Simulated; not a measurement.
# Vibrational modes of GeCl₂

GeCl₂, trigonal, space group P3̄m1 (No. 164), with a = 3.851 Å and c = 6.237 Å. Drawn is one of the zone-centre modes. The arrows give direction and relative size of each atom's displacement. Modes computed with PBEsol by linear response.

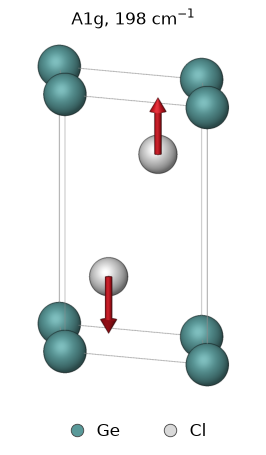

The A1g mode at 198 cm⁻¹: the Ge atom stays at rest and the Cl atoms move. It absorbs no infrared light.

The structure was drawn up for calculations; no measured crystal of this kind stands behind it. Its layers are held together partly by dispersion forces, which PBEsol leaves out, so spacings and soft modes between them are uncertain.

Measured cost: 27 s on 4 threads of Arm Neoverse V2, shared host (DFPT phonons, PBEsol, GeCl2, 3 atoms, k-mesh 9×9×4, cutoff 420 eV).
